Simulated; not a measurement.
SiNH4Cl: molecular dynamics (part 1 of 3)

SiNH4Cl, computed with RKS PBE0-D4/cc-pVDZ.

It belongs to a series of runs on one base structure; here: dynamics from the highest image of the converged band.

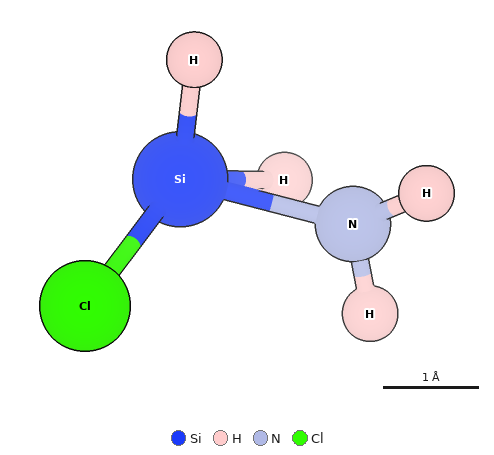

Figure 1. The structure as given in the input (ball-and-stick view, seen at a tilt). Bond lengths as drawn: Cl–Si 2.12 Å, H–N 1.02 to 1.03 Å, H–Si 1.51 to 1.63 Å and N–Si 1.88 Å.

Input file
```yaml
crystal:
  periodic: [false, false, false]
  atoms:
    - { symbol: Si, position_ang: [-0.136043, 0.140001, 0.355586] }
    - { symbol: H, position_ang: [0.936463, -0.133058, 1.557435] }
    - { symbol: "N", position_ang: [1.734226, -0.049993, 0.415387] }
    - { symbol: H, position_ang: [2.325811, -0.674085, -0.144453] }
    - { symbol: H, position_ang: [2.245627, 0.794533, 0.669215] }
    - { symbol: Cl, position_ang: [-0.654194, 1.623899, -1.065631] }
    - { symbol: H, position_ang: [-0.465587, -1.154596, -0.33984] }
basis:
  gaussian: { orbitals: cc-pVDZ }
hamiltonian:
  xc: pbe0
  dispersion: d4
md:
  timestep: 0.5
  n_steps: 200
  ensemble: nve
  temperature: 300.0
  initial_velocities: maxwell_boltzmann
  seed: 9209
```

Launched with:
```bash
dft run input.yaml --threads 1 --pin off --max-ram 2048MiB --backend cpu --events-out ev --progress --plain --runs-dir out
```

Log
```
Engine: dft, aarch64-unknown-linux-gnu
Functional definition: PBE0
  parameter a = 0.25
  parameter kappa = 0.804
  parameter beta = 0.06672455060314922
  exchange = (1 - a)*pbe_x(kappa = kappa, mu = beta*pi^2/3) + a*exact_x
  correlation = pbe_c(beta = beta)
782 factors; integrals over basis functions are off by at most 3.0e-4 eV
mean field evaluation 1: about -21940.9581 eV, gradient 4.6e1 eV
mean field evaluation 2: about -21928.8930 eV, gradient 8.1e1 eV
mean field evaluation 4: about -21945.3250 eV, gradient 3.4e0 eV
mean field evaluation 8: about -21945.3777 eV, gradient 6.3e-2 eV
mean field -21945.37772182 eV, -806.4777561658 hartree, gradient 2.1e-5 eV, S^2 0.000000; 0 other end points of the search recorded, 0 dependent functions left out
the calculation of the forces begins
reference -21945.37774541 eV, -806.4777570325 hartree; 21, 21 occupied and 49, 49 virtual orbitals, 782 factors
md step     0: t =     0.00 fs  T =   300.0 K  F+E_penalty+E_count = -21945.48427339 eV  E_kin = 0.193890 eV  conserved = -21945.29038340 eV  (25 SCF iters)
these checks for a lower state are left out or cut short: starts, cluster_reference, orbital_swaps, neighbouring_geometries, increment
782 factors; integrals over basis functions are off by at most 3.0e-4 eV
mean field evaluation 16: about -21945.3575 eV, gradient 6.6e-1 eV
mean field -21945.37503545 eV, -806.4776574433 hartree, gradient 8.3e-5 eV, S^2 0.000000; 0 other end points of the search recorded, 0 dependent functions left out
the calculation of the forces begins
reference -21945.37505910 eV, -806.4776583126 hartree; 21, 21 occupied and 49, 49 virtual orbitals, 782 factors
md step     1: t =     0.50 fs  T =   295.9 K  F+E_penalty+E_count = -21945.48160625 eV  E_kin = 0.191264 eV  conserved = -21945.29034219 eV  (27 SCF iters)
[... from here on the SCF iterations and repeated set-up lines of each step are left out, up to the last step ...]
md step     2: t =     1.00 fs  T =   284.7 K  F+E_penalty+E_count = -21945.47422103 eV  E_kin = 0.183990 eV  conserved = -21945.29023144 eV  (27 SCF iters)
md step     3: t =     1.50 fs  T =   268.9 K  F+E_penalty+E_count = -21945.46386091 eV  E_kin = 0.173769 eV  conserved = -21945.29009198 eV  (27 SCF iters)
md step     4: t =     2.00 fs  T =   251.8 K  F+E_penalty+E_count = -21945.45273054 eV  E_kin = 0.162763 eV  conserved = -21945.28996718 eV  (24 SCF iters)
md step     5: t =     2.50 fs  T =   236.6 K  F+E_penalty+E_count = -21945.44280759 eV  E_kin = 0.152917 eV  conserved = -21945.28989069 eV  (23 SCF iters)
md step     6: t =     3.00 fs  T =   225.0 K  F+E_penalty+E_count = -21945.43530458 eV  E_kin = 0.145426 eV  conserved = -21945.28987899 eV  (23 SCF iters)
md step     7: t =     3.50 fs  T =   217.4 K  F+E_penalty+E_count = -21945.43040464 eV  E_kin = 0.140476 eV  conserved = -21945.28992875 eV  (23 SCF iters)
md step     8: t =     4.00 fs  T =   212.4 K  F+E_penalty+E_count = -21945.42732009 eV  E_kin = 0.137303 eV  conserved = -21945.29001683 eV  (24 SCF iters)
md step     9: t =     4.50 fs  T =   208.2 K  F+E_penalty+E_count = -21945.42466648 eV  E_kin = 0.134561 eV  conserved = -21945.29010525 eV  (24 SCF iters)
md step    10: t =     5.00 fs  T =   202.6 K  F+E_penalty+E_count = -21945.42107104 eV  E_kin = 0.130920 eV  conserved = -21945.29015104 eV  (24 SCF iters)
md step    11: t =     5.50 fs  T =   194.5 K  F+E_penalty+E_count = -21945.41584596 eV  E_kin = 0.125723 eV  conserved = -21945.29012272 eV  (24 SCF iters)
md step    12: t =     6.00 fs  T =   184.8 K  F+E_penalty+E_count = -21945.40946525 eV  E_kin = 0.119447 eV  conserved = -21945.29001853 eV  (24 SCF iters)
md step    13: t =     6.50 fs  T =   175.9 K  F+E_penalty+E_count = -21945.40357136 eV  E_kin = 0.113696 eV  conserved = -21945.28987540 eV  (23 SCF iters)
md step    14: t =     7.00 fs  T =   171.2 K  F+E_penalty+E_count = -21945.40038968 eV  E_kin = 0.110632 eV  conserved = -21945.28975736 eV  (23 SCF iters)
md step    15: t =     7.50 fs  T =   173.3 K  F+E_penalty+E_count = -21945.40174344 eV  E_kin = 0.112021 eV  conserved = -21945.28972291 eV  (23 SCF iters)
md step    16: t =     8.00 fs  T =   183.2 K  F+E_penalty+E_count = -21945.40816712 eV  E_kin = 0.118378 eV  conserved = -21945.28978945 eV  (24 SCF iters)
md step    17: t =     8.50 fs  T =   199.2 K  F+E_penalty+E_count = -21945.41864808 eV  E_kin = 0.128728 eV  conserved = -21945.28991994 eV  (23 SCF iters)
md step    18: t =     9.00 fs  T =   218.4 K  F+E_penalty+E_count = -21945.43118521 eV  E_kin = 0.141140 eV  conserved = -21945.29004496 eV  (27 SCF iters)
md step    19: t =     9.50 fs  T =   237.9 K  F+E_penalty+E_count = -21945.44385301 eV  E_kin = 0.153753 eV  conserved = -21945.29009966 eV  (27 SCF iters)
md step    20: t =    10.00 fs  T =   256.5 K  F+E_penalty+E_count = -21945.45580191 eV  E_kin = 0.165747 eV  conserved = -21945.29005458 eV  (26 SCF iters)
md step    21: t =    10.50 fs  T =   275.1 K  F+E_penalty+E_count = -21945.46773436 eV  E_kin = 0.177813 eV  conserved = -21945.28992140 eV  (26 SCF iters)
md step    22: t =    11.00 fs  T =   297.1 K  F+E_penalty+E_count = -21945.48174601 eV  E_kin = 0.192006 eV  conserved = -21945.28974001 eV  (25 SCF iters)
md step    23: t =    11.50 fs  T =   326.7 K  F+E_penalty+E_count = -21945.50071699 eV  E_kin = 0.211158 eV  conserved = -21945.28955903 eV  (26 SCF iters)
md step    24: t =    12.00 fs  T =   368.5 K  F+E_penalty+E_count = -21945.52755383 eV  E_kin = 0.238134 eV  conserved = -21945.28941959 eV  (26 SCF iters)
md step    25: t =    12.50 fs  T =   425.8 K  F+E_penalty+E_count = -21945.56454316 eV  E_kin = 0.275198 eV  conserved = -21945.28934534 eV  (26 SCF iters)
md step    26: t =    13.00 fs  T =   500.8 K  F+E_penalty+E_count = -21945.61298266 eV  E_kin = 0.323644 eV  conserved = -21945.28933834 eV  (26 SCF iters, 3 dispersion substeps)
md step    27: t =    13.50 fs  T =   593.8 K  F+E_penalty+E_count = -21945.67315984 eV  E_kin = 0.383780 eV  conserved = -21945.28937959 eV  (26 SCF iters, 3 dispersion substeps)
md step    28: t =    14.00 fs  T =   704.4 K  F+E_penalty+E_count = -21945.74468117 eV  E_kin = 0.455249 eV  conserved = -21945.28943263 eV  (29 SCF iters, 3 dispersion substeps)
md step    29: t =    14.50 fs  T =   831.8 K  F+E_penalty+E_count = -21945.82706957 eV  E_kin = 0.537615 eV  conserved = -21945.28945460 eV  (29 SCF iters, 3 dispersion substeps)
md step    30: t =    15.00 fs  T =   976.4 K  F+E_penalty+E_count = -21945.92044469 eV  E_kin = 0.631029 eV  conserved = -21945.28941580 eV  (29 SCF iters, 3 dispersion substeps)
md step    31: t =    15.50 fs  T =  1139.8 K  F+E_penalty+E_count = -21946.02597713 eV  E_kin = 0.736654 eV  conserved = -21945.28932278 eV  (29 SCF iters, 3 dispersion substeps)
md step    32: t =    16.00 fs  T =  1325.3 K  F+E_penalty+E_count = -21946.14576268 eV  E_kin = 0.856530 eV  conserved = -21945.28923302 eV  (29 SCF iters, 3 dispersion substeps)
md step    33: t =    16.50 fs  T =  1535.9 K  F+E_penalty+E_count = -21946.28192005 eV  E_kin = 0.992677 eV  conserved = -21945.28924266 eV  (28 SCF iters, 3 dispersion substeps)
md step    34: t =    17.00 fs  T =  1772.7 K  F+E_penalty+E_count = -21946.43512439 eV  E_kin = 1.145681 eV  conserved = -21945.28944308 eV  (29 SCF iters, 3 dispersion substeps)
md step    35: t =    17.50 fs  T =  2032.1 K  F+E_penalty+E_count = -21946.60324233 eV  E_kin = 1.313375 eV  conserved = -21945.28986726 eV  (29 SCF iters, 3 dispersion substeps)
md step    36: t =    18.00 fs  T =  2306.0 K  F+E_penalty+E_count = -21946.78085603 eV  E_kin = 1.490392 eV  conserved = -21945.29046412 eV  (29 SCF iters, 3 dispersion substeps)
md step    37: t =    18.50 fs  T =  2582.3 K  F+E_penalty+E_count = -21946.96004015 eV  E_kin = 1.668919 eV  conserved = -21945.29112156 eV  (29 SCF iters, 3 dispersion substeps)
md step    38: t =    19.00 fs  T =  2847.5 K  F+E_penalty+E_count = -21947.13203473 eV  E_kin = 1.840313 eV  conserved = -21945.29172201 eV  (29 SCF iters, 3 dispersion substeps)
md step    39: t =    19.50 fs  T =  3089.6 K  F+E_penalty+E_count = -21947.28900242 eV  E_kin = 1.996816 eV  conserved = -21945.29218602 eV  (25 SCF iters, 3 dispersion substeps)
md step    40: t =    20.00 fs  T =  3299.9 K  F+E_penalty+E_count = -21947.42519053 eV  E_kin = 2.132700 eV  conserved = -21945.29249014 eV  (29 SCF iters, 3 dispersion substeps)
md step    41: t =    20.50 fs  T =  3473.0 K  F+E_penalty+E_count = -21947.53724405 eV  E_kin = 2.244589 eV  conserved = -21945.29265470 eV  (28 SCF iters, 3 dispersion substeps)
md step    42: t =    21.00 fs  T =  3606.9 K  F+E_penalty+E_count = -21947.62383339 eV  E_kin = 2.331111 eV  conserved = -21945.29272246 eV  (29 SCF iters, 3 dispersion substeps)
md step    43: t =    21.50 fs  T =  3701.4 K  F+E_penalty+E_count = -21947.68494379 eV  E_kin = 2.392208 eV  conserved = -21945.29273572 eV  (29 SCF iters, 3 dispersion substeps)
md step    44: t =    22.00 fs  T =  3757.5 K  F+E_penalty+E_count = -21947.72116642 eV  E_kin = 2.428441 eV  conserved = -21945.29272536 eV  (27 SCF iters, 3 dispersion substeps)
md step    45: t =    22.50 fs  T =  3776.1 K  F+E_penalty+E_count = -21947.73318722 eV  E_kin = 2.440486 eV  conserved = -21945.29270126 eV  (27 SCF iters, 3 dispersion substeps)
md step    46: t =    23.00 fs  T =  3758.3 K  F+E_penalty+E_count = -21947.72161702 eV  E_kin = 2.428966 eV  conserved = -21945.29265125 eV  (28 SCF iters, 3 dispersion substeps)
md step    47: t =    23.50 fs  T =  3705.2 K  F+E_penalty+E_count = -21947.68722689 eV  E_kin = 2.394683 eV  conserved = -21945.29254380 eV  (28 SCF iters, 3 dispersion substeps)
md step    48: t =    24.00 fs  T =  3619.3 K  F+E_penalty+E_count = -21947.63152337 eV  E_kin = 2.339179 eV  conserved = -21945.29234485 eV  (27 SCF iters, 3 dispersion substeps)
md step    49: t =    24.50 fs  T =  3505.1 K  F+E_penalty+E_count = -21947.55735352 eV  E_kin = 2.265315 eV  conserved = -21945.29203897 eV  (28 SCF iters, 3 dispersion substeps)
md step    50: t =    25.00 fs  T =  3369.2 K  F+E_penalty+E_count = -21947.46914515 eV  E_kin = 2.177495 eV  conserved = -21945.29165059 eV  (28 SCF iters, 3 dispersion substeps)
md step    51: t =    25.50 fs  T =  3220.3 K  F+E_penalty+E_count = -21947.37252748 eV  E_kin = 2.081278 eV  conserved = -21945.29124899 eV  (29 SCF iters, 3 dispersion substeps)
md step    52: t =    26.00 fs  T =  3067.3 K  F+E_penalty+E_count = -21947.27332232 eV  E_kin = 1.982396 eV  conserved = -21945.29092658 eV  (29 SCF iters, 3 dispersion substeps)
md step    53: t =    26.50 fs  T =  2917.3 K  F+E_penalty+E_count = -21947.17621322 eV  E_kin = 1.885464 eV  conserved = -21945.29074895 eV  (28 SCF iters, 3 dispersion substeps)
md step    54: t =    27.00 fs  T =  2774.3 K  F+E_penalty+E_count = -21947.08376922 eV  E_kin = 1.793054 eV  conserved = -21945.29071510 eV  (29 SCF iters, 3 dispersion substeps)
md step    55: t =    27.50 fs  T =  2639.2 K  F+E_penalty+E_count = -21946.99644730 eV  E_kin = 1.705690 eV  conserved = -21945.29075738 eV  (29 SCF iters, 3 dispersion substeps)
md step    56: t =    28.00 fs  T =  2510.9 K  F+E_penalty+E_count = -21946.91358379 eV  E_kin = 1.622797 eV  conserved = -21945.29078701 eV  (28 SCF iters, 3 dispersion substeps)
md step    57: t =    28.50 fs  T =  2388.9 K  F+E_penalty+E_count = -21946.83471992 eV  E_kin = 1.543975 eV  conserved = -21945.29074539 eV  (27 SCF iters, 3 dispersion substeps)
md step    58: t =    29.00 fs  T =  2274.3 K  F+E_penalty+E_count = -21946.76049748 eV  E_kin = 1.469871 eV  conserved = -21945.29062636 eV  (29 SCF iters, 3 dispersion substeps)
md step    59: t =    29.50 fs  T =  2169.7 K  F+E_penalty+E_count = -21946.69275691 eV  E_kin = 1.402289 eV  conserved = -21945.29046808 eV  (29 SCF iters, 3 dispersion substeps)
md step    60: t =    30.00 fs  T =  2079.0 K  F+E_penalty+E_count = -21946.63395806 eV  E_kin = 1.343631 eV  conserved = -21945.29032739 eV  (29 SCF iters, 3 dispersion substeps)
md step    61: t =    30.50 fs  T =  2005.4 K  F+E_penalty+E_count = -21946.58632535 eV  E_kin = 1.296070 eV  conserved = -21945.29025560 eV  (29 SCF iters, 3 dispersion substeps)
md step    62: t =    31.00 fs  T =  1950.8 K  F+E_penalty+E_count = -21946.55107289 eV  E_kin = 1.260784 eV  conserved = -21945.29028921 eV  (29 SCF iters, 3 dispersion substeps)
md step    63: t =    31.50 fs  T =  1914.5 K  F+E_penalty+E_count = -21946.52780646 eV  E_kin = 1.237362 eV  conserved = -21945.29044439 eV  (28 SCF iters, 3 dispersion substeps)
md step    64: t =    32.00 fs  T =  1893.1 K  F+E_penalty+E_count = -21946.51420551 eV  E_kin = 1.223495 eV  conserved = -21945.29071056 eV  (29 SCF iters, 3 dispersion substeps)
md step    65: t =    32.50 fs  T =  1880.3 K  F+E_penalty+E_count = -21946.50627491 eV  E_kin = 1.215225 eV  conserved = -21945.29105003 eV  (29 SCF iters, 3 dispersion substeps)
md step    66: t =    33.00 fs  T =  1868.4 K  F+E_penalty+E_count = -21946.49899212 eV  E_kin = 1.207570 eV  conserved = -21945.29142190 eV  (28 SCF iters, 3 dispersion substeps)
md step    67: t =    33.50 fs  T =  1849.1 K  F+E_penalty+E_count = -21946.48685133 eV  E_kin = 1.195067 eV  conserved = -21945.29178408 eV  (29 SCF iters, 3 dispersion substeps)
md step    68: t =    34.00 fs  T =  1814.0 K  F+E_penalty+E_count = -21946.46446132 eV  E_kin = 1.172366 eV  conserved = -21945.29209542 eV  (29 SCF iters, 3 dispersion substeps)
md step    69: t =    34.50 fs  T =  1756.2 K  F+E_penalty+E_count = -21946.42734579 eV  E_kin = 1.135029 eV  conserved = -21945.29231664 eV  (29 SCF iters, 3 dispersion substeps)
md step    70: t =    35.00 fs  T =  1671.6 K  F+E_penalty+E_count = -21946.37273188 eV  E_kin = 1.080342 eV  conserved = -21945.29239002 eV  (28 SCF iters, 3 dispersion substeps)
md step    71: t =    35.50 fs  T =  1560.0 K  F+E_penalty+E_count = -21946.30047761 eV  E_kin = 1.008252 eV  conserved = -21945.29222542 eV  (29 SCF iters, 3 dispersion substeps)
md step    72: t =    36.00 fs  T =  1427.6 K  F+E_penalty+E_count = -21946.21437039 eV  E_kin = 0.922654 eV  conserved = -21945.29171625 eV  (29 SCF iters, 3 dispersion substeps)
md step    73: t =    36.50 fs  T =  1288.5 K  F+E_penalty+E_count = -21946.12354519 eV  E_kin = 0.832730 eV  conserved = -21945.29081474 eV  (28 SCF iters, 3 dispersion substeps)
md step    74: t =    37.00 fs  T =  1165.5 K  F+E_penalty+E_count = -21946.04289307 eV  E_kin = 0.753241 eV  conserved = -21945.28965183 eV  (28 SCF iters, 3 dispersion substeps)
md step    75: t =    37.50 fs  T =  1086.5 K  F+E_penalty+E_count = -21945.99081991 eV  E_kin = 0.702237 eV  conserved = -21945.28858300 eV  (28 SCF iters, 3 dispersion substeps)
md step    76: t =    38.00 fs  T =  1076.6 K  F+E_penalty+E_count = -21945.98384243 eV  E_kin = 0.695785 eV  conserved = -21945.28805728 eV  (25 SCF iters, 3 dispersion substeps)
md step    77: t =    38.50 fs  T =  1147.6 K  F+E_penalty+E_count = -21946.03001651 eV  E_kin = 0.741668 eV  conserved = -21945.28834830 eV  (28 SCF iters, 3 dispersion substeps)
md step    78: t =    39.00 fs  T =  1293.0 K  F+E_penalty+E_count = -21946.12501030 eV  E_kin = 0.835646 eV  conserved = -21945.28936478 eV  (28 SCF iters, 3 dispersion substeps)
md step    79: t =    39.50 fs  T =  1489.6 K  F+E_penalty+E_count = -21946.25346347 eV  E_kin = 0.962749 eV  conserved = -21945.29071425 eV  (27 SCF iters, 3 dispersion substeps)
md step    80: t =    40.00 fs  T =  1706.3 K  F+E_penalty+E_count = -21946.39472344 eV  E_kin = 1.102770 eV  conserved = -21945.29195359 eV  (27 SCF iters, 3 dispersion substeps)
md step    81: t =    40.50 fs  T =  1913.4 K  F+E_penalty+E_count = -21946.52941373 eV  E_kin = 1.236607 eV  conserved = -21945.29280717 eV  (28 SCF iters, 3 dispersion substeps)
md step    82: t =    41.00 fs  T =  2089.5 K  F+E_penalty+E_count = -21946.64367648 eV  E_kin = 1.350458 eV  conserved = -21945.29321889 eV  (29 SCF iters, 3 dispersion substeps)
md step    83: t =    41.50 fs  T =  2223.4 K  F+E_penalty+E_count = -21946.73023197 eV  E_kin = 1.436957 eV  conserved = -21945.29327508 eV  (29 SCF iters, 3 dispersion substeps)
md step    84: t =    42.00 fs  T =  2311.9 K  F+E_penalty+E_count = -21946.78728430 eV  E_kin = 1.494180 eV  conserved = -21945.29310388 eV  (29 SCF iters, 3 dispersion substeps)
md step    85: t =    42.50 fs  T =  2358.0 K  F+E_penalty+E_count = -21946.81674860 eV  E_kin = 1.523946 eV  conserved = -21945.29280278 eV  (29 SCF iters, 3 dispersion substeps)
md step    86: t =    43.00 fs  T =  2367.9 K  F+E_penalty+E_count = -21946.82281159 eV  E_kin = 1.530381 eV  conserved = -21945.29243027 eV  (29 SCF iters, 3 dispersion substeps)
md step    87: t =    43.50 fs  T =  2350.2 K  F+E_penalty+E_count = -21946.81097573 eV  E_kin = 1.518957 eV  conserved = -21945.29201829 eV  (29 SCF iters, 3 dispersion substeps)
md step    88: t =    44.00 fs  T =  2314.3 K  F+E_penalty+E_count = -21946.78730873 eV  E_kin = 1.495713 eV  conserved = -21945.29159593 eV  (28 SCF iters, 3 dispersion substeps)
md step    89: t =    44.50 fs  T =  2269.3 K  F+E_penalty+E_count = -21946.75784224 eV  E_kin = 1.466642 eV  conserved = -21945.29120021 eV  (29 SCF iters, 3 dispersion substeps)
md step    90: t =    45.00 fs  T =  2223.9 K  F+E_penalty+E_count = -21946.72816415 eV  E_kin = 1.437287 eV  conserved = -21945.29087733 eV  (29 SCF iters, 3 dispersion substeps)
md step    91: t =    45.50 fs  T =  2185.0 K  F+E_penalty+E_count = -21946.70280973 eV  E_kin = 1.412153 eV  conserved = -21945.29065650 eV  (28 SCF iters, 3 dispersion substeps)
md step    92: t =    46.00 fs  T =  2157.4 K  F+E_penalty+E_count = -21946.68485498 eV  E_kin = 1.394320 eV  conserved = -21945.29053472 eV  (28 SCF iters, 3 dispersion substeps)
md step    93: t =    46.50 fs  T =  2143.9 K  F+E_penalty+E_count = -21946.67607028 eV  E_kin = 1.385588 eV  conserved = -21945.29048194 eV  (29 SCF iters, 3 dispersion substeps)
md step    94: t =    47.00 fs  T =  2145.8 K  F+E_penalty+E_count = -21946.67730557 eV  E_kin = 1.386850 eV  conserved = -21945.29045555 eV  (27 SCF iters, 3 dispersion substeps)
md step    95: t =    47.50 fs  T =  2164.0 K  F+E_penalty+E_count = -21946.68901941 eV  E_kin = 1.398598 eV  conserved = -21945.29042135 eV  (29 SCF iters, 3 dispersion substeps)
md step    96: t =    48.00 fs  T =  2199.3 K  F+E_penalty+E_count = -21946.71176629 eV  E_kin = 1.421397 eV  conserved = -21945.29036946 eV  (29 SCF iters, 3 dispersion substeps)
md step    97: t =    48.50 fs  T =  2252.9 K  F+E_penalty+E_count = -21946.74635985 eV  E_kin = 1.456044 eV  conserved = -21945.29031568 eV  (28 SCF iters, 3 dispersion substeps)
md step    98: t =    49.00 fs  T =  2326.1 K  F+E_penalty+E_count = -21946.79364355 eV  E_kin = 1.503353 eV  conserved = -21945.29029070 eV  (28 SCF iters, 3 dispersion substeps)
md step    99: t =    49.50 fs  T =  2419.4 K  F+E_penalty+E_count = -21946.85400531 eV  E_kin = 1.563678 eV  conserved = -21945.29032746 eV  (27 SCF iters, 3 dispersion substeps)
md step   100: t =    50.00 fs  T =  2531.9 K  F+E_penalty+E_count = -21946.92684371 eV  E_kin = 1.636393 eV  conserved = -21945.29045085 eV  (27 SCF iters, 3 dispersion substeps)
md step   101: t =    50.50 fs  T =  2660.6 K  F+E_penalty+E_count = -21947.01019222 eV  E_kin = 1.719523 eV  conserved = -21945.29066937 eV  (27 SCF iters, 3 dispersion substeps)
md step   102: t =    51.00 fs  T =  2800.1 K  F+E_penalty+E_count = -21947.10066085 eV  E_kin = 1.809688 eV  conserved = -21945.29097287 eV  (28 SCF iters, 3 dispersion substeps)
md step   103: t =    51.50 fs  T =  2943.4 K  F+E_penalty+E_count = -21947.19364046 eV  E_kin = 1.902300 eV  conserved = -21945.29134033 eV  (29 SCF iters, 3 dispersion substeps)
md step   104: t =    52.00 fs  T =  3081.8 K  F+E_penalty+E_count = -21947.28350578 eV  E_kin = 1.991766 eV  conserved = -21945.29173937 eV  (28 SCF iters, 3 dispersion substeps)
```

Time and hardware: the PBE0-D4/cc-pVDZ dynamics run behind this (7 atoms in its input) took 8.4 min of wall time on one thread of Arm Neoverse V1, with a peak memory of 0.13 GiB. The host was shared with other jobs. The program was a development build.
